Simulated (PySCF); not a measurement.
# IrSF₂: relaxation and vibrations of the quartet

Aim: relax IrSF₂ as a quartet from a hand-made T-shaped (ligand arrangement 1) geometry, check by its vibrations whether the end is a minimum, and collect its spectrum and constants.

The runs use PySCF 2.14.0; PBE0, basis Ir def2-SVP with ECP60, S def2-SVP, F def2-SVP, scalar-relativistic core potentials, no spin–orbit coupling, density fitting.

## Step 1: The system as given

4 atoms, charge 0, spin multiplicity 4.

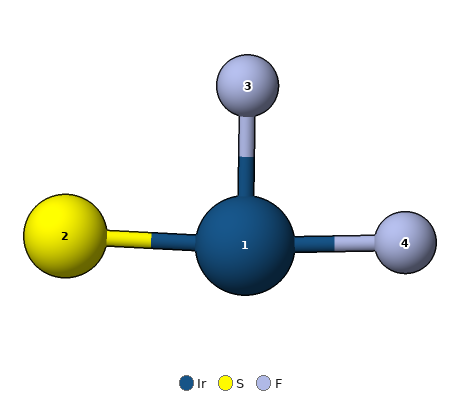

The starting geometry (iridium blue, sulfur yellow, fluorine light blue); atoms are numbered from 1 in the order of the file.

Z-matrix (Å, degrees; charge 0 multiplicity 4):
```
Ir
S  1 2.0900
F  1 1.8600 2 88.00
F  1 1.8600 3 88.00 2 180.00
```

## Step 2: Relaxation: T-shaped (ligand arrangement 1) start, quartet

The steps below are one call of a driver around PySCF. For each, scf.py gives the equivalent set-up of the SCF; relaxations use the driver's own optimiser. Before each start the driver seeks the lowest SCF state from one or more starting densities and follows internal instabilities, so scf.py alone need not reach the same state.

The program finds Cs symmetry in the start, which this walk keeps. The walk stops when the largest gradient is under 0.0003 Eh/bohr and the energy has settled too.

Input file scf.py:

```python
from pyscf import gto, scf, dft
mol = gto.M(atom='''
Ir     0.119666     0.000000    -0.147950
S     -1.969034     0.000000    -0.075050
F      0.119666     0.000000     1.712050
F      1.978566     0.000000    -0.083050''',
    basis={'Ir': 'def2-SVP', 'S': 'def2-SVP', 'F': 'def2-SVP'},
    ecp={'Ir': 'def2-SVP'},
    charge=0, spin=3)
mf = dft.UKS(mol, xc='PBE0')
mf.grids.atom_grid = (50, 194)
aux = {'Ir': 'def2-universal-JKFIT', 'S': 'def2-universal-JKFIT', 'F': 'def2-universal-JKFIT'}
mf = mf.density_fit(auxbasis=aux)
mf.kernel()
```

The optimiser's trace:

| step | energy (Eh) | change (kJ/mol) | largest symmetric gradient (Eh/bohr) |
| --- | --- | --- | --- |
| 0 | -701.537113 | 0.00 | 0.04264 |
| 1 | -701.547687 | -27.76 | 0.01835 |
| 2 | -701.553157 | -42.12 | 0.01881 |
| 3 | -701.560948 | -62.58 | 0.02975 |
| 4 | -701.567683 | -80.26 | 0.02601 |
| 5 | -701.571458 | -90.17 | 0.01156 |
| 6 | -701.571957 | -91.48 | 0.00552 |
| 7 | -701.572055 | -91.74 | 0.00062 |
| 8 | -701.572061 | -91.76 | 0.00027 |
| 9 | -701.572063 | -91.76 | 0.00030 |

The walk took 80 s on 2 threads, shared host.

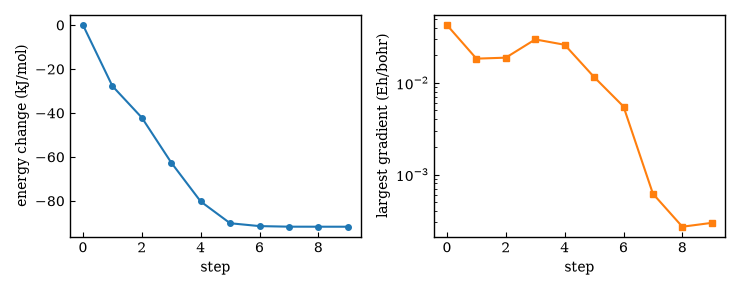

Energy and largest gradient along the walk.

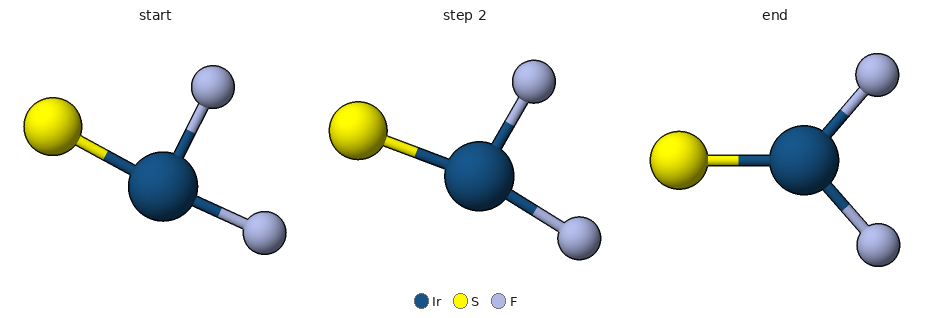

Start and end of the relaxation, with a step between.

End point (Cs, 9 steps, 91.8 kJ/mol gained): Ir–F 1.879 Å (×2), Ir–S 2.082 Å; F–Ir–F 98.4°, F–Ir–S 130.6°, F–Ir–S 131.0°.

## Step 3: Frequencies

On the finer grid the gradient is checked again; gradients at displacements of ±0.01 bohr then give force constants and infrared intensities.

Changes to scf.py since step 2:

```diff
@@ -3,4 +3,4 @@
-Ir     0.119666     0.000000    -0.147950
-S     -1.969034     0.000000    -0.075050
-F      0.119666     0.000000     1.712050
-F      1.978566     0.000000    -0.083050''',
+Ir     0.067664    -0.000000     0.034072
+S     -1.792467     0.000000    -0.902593
+F      0.525377    -0.000000     1.855945
+F      1.803883    -0.000000    -0.683051''',
@@ -11 +11 @@
-mf.grids.atom_grid = (50, 194)
+mf.grids.atom_grid = (75, 302)
```

This SCF starts from the last density.

Log of the central SCF (cycles and frontier levels):

```text
init E= -701.572012527638
[... the frontier-level lines of each cycle are left out ...]
cycle= 1 E= -701.572012502982  delta_E= 2.47e-08  |g|= 0.000224  |ddm|= 0.000278
cycle= 2 E= -701.572012221508  delta_E= 2.81e-07  |g|= 0.000755  |ddm|= 0.000937
cycle= 3 E= -701.572012530075  delta_E= -3.09e-07  |g|= 1.77e-06  |ddm|= 0.000723
cycle= 4 E= -701.572012530079  delta_E= -4.43e-12  |g|= 1.29e-06  |ddm|= 3.28e-06
Extra cycle  E= -701.57201253008  delta_E= -5.68e-13  |g|= 2.63e-06  |ddm|= 4.97e-06
converged SCF energy = -701.57201253008  <S^2> = 3.7698363  2S+1 = 4.0099059
```

The whole step took 3.1 min.

Geometry: C2v; Ir–F 1.878 Å (×2), Ir–S 2.083 Å; F–Ir–F 98.3°, F–Ir–S 130.8° (×2).

Harmonic modes (main isotopes):

```json
{"symmetry": "b1", "ω (cm⁻¹)": "130", "IR (km/mol)": "4.3", "μ (u)": "28.04", "type": "bend"}
{"symmetry": "b2", "ω (cm⁻¹)": "151", "IR (km/mol)": "0.0", "μ (u)": "26.78", "type": "bend"}
{"symmetry": "a1", "ω (cm⁻¹)": "192", "IR (km/mol)": "2.3", "μ (u)": "20.23", "type": "bend"}
{"symmetry": "a1", "ω (cm⁻¹)": "536", "IR (km/mol)": "9.2", "μ (u)": "35.51", "type": "stretch"}
{"symmetry": "b2", "ω (cm⁻¹)": "635", "IR (km/mol)": "62.6", "μ (u)": "21.33", "type": "stretch"}
{"symmetry": "a1", "ω (cm⁻¹)": "661", "IR (km/mol)": "114", "μ (u)": "20.43", "type": "stretch"}
```

No imaginary mode, so this is a minimum.

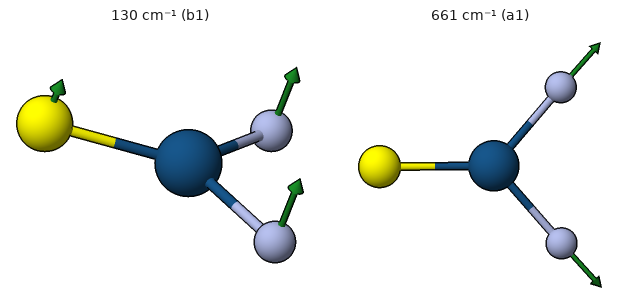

Displacements of 2 of the modes, as arrows (one member where a mode is degenerate).

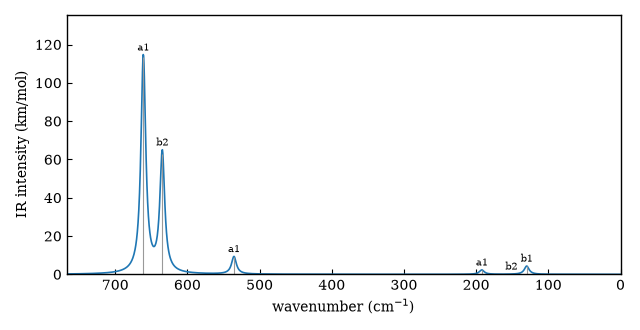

The harmonic infrared spectrum (widths in cm⁻¹). Lines are broadened to a width of 8 cm⁻¹ (Lorentzian).

Constants and moments:

```
Dipole moment                                                   : 1.91 D
Highest occupied level                                          : -8.10 eV
Lowest empty level                                              : -5.18 eV
Rotational constants                                            : 0.2196, 0.08668, 0.06215 cm⁻¹
Zero-point energy                                               : 13.8 kJ/mol
Principal polarisabilities                                      : 31.9, 38.1, 75.0 bohr³
Atomisation energy without zero-point energy                    : 1097 kJ/mol
Principal traceless quadrupole moments about the centre of mass : -2.09, -1.04, 3.13 D Å
Entropy at 298.15 K and 1 bar (electronic part: spin only)      : 334.1 J/(mol K)
Heat capacity Cp at 298.15 K                                    : 69.7 J/(mol K)
Enthalpy at 298.15 K above 0 K                                  : 16.12 kJ/mol
Rotational symmetry number                                      : 2
Spin squared ⟨S²⟩                                               : 3.770
```

Populations by atom (charges in e):

```json
{"atom": "Ir1", "Mulliken": "0.77", "Löwdin": "0.09", "polar tensor": "1.20", "spin (Mulliken)": "1.92", "Mayer order to Ir1": "–"}
{"atom": "S2", "Mulliken": "-0.10", "Löwdin": "0.25", "polar tensor": "-0.15", "spin (Mulliken)": "0.68", "Mayer order to Ir1": "2.02"}
{"atom": "F3,4", "Mulliken": "-0.34", "Löwdin": "-0.17", "polar tensor": "-0.52", "spin (Mulliken)": "0.20", "Mayer order to Ir1": "0.91"}
```

Outer orbital energies (eV). α occupied: -12.31, -11.43, -11.37, -10.14, -9.83, -9.70, -8.16, -8.10; empty: -4.34, 0.09, 0.41, 1.67. β occupied: -13.22, -12.36, -12.14, -11.53, -10.65, -9.72, -9.56, -8.85; empty: -5.18, -4.49, -4.43, -3.56.

Mulliken populations on Ir1 (outside its core potential): s 2.76, p 6.34, d 7.07, f 0.06.

## Step 4: Outcome

```
                                          quantity                                                              value
                                           minimum                                                       quartet, C2v
                                          geometry  Ir–F 1.878 Å (×2), Ir–S 2.083 Å; F–Ir–F 98.3°, F–Ir–S 130.8° (×2)
                                wavenumbers (cm⁻¹)         130 (b1), 151 (b2), 192 (a1), 536 (a1), 635 (b2), 661 (a1)
                                     dipole moment                                                             1.91 D
highest occupied, lowest empty level (either spin)                                                    -8.10, -5.18 eV
                        polar-tensor charge of Ir1                                                            +1.20 e
                                 zero-point energy                                                        13.8 kJ/mol
                               entropy at 298.15 K                                                    334.1 J/(mol K)
         atomisation energy (no zero-point energy)                                                        1097 kJ/mol
                                              ⟨S²⟩                                                              3.770
```

What this shows: The T-shaped (ligand arrangement 1) start (Cs) ends in a minimum of C2v symmetry. In the infrared the band at 661 cm⁻¹ (a1, stretch) leads. Most of the spin sits on Ir1 (Mulliken spin 1.92, against 3 for the whole molecule). Other starts or spin states, not run here, may lie lower. One determinant may miss the lowest occupation of an open d or f shell. Spin–orbit coupling, left out here, can matter for elements this heavy.

The search up to here took 5.1 min.
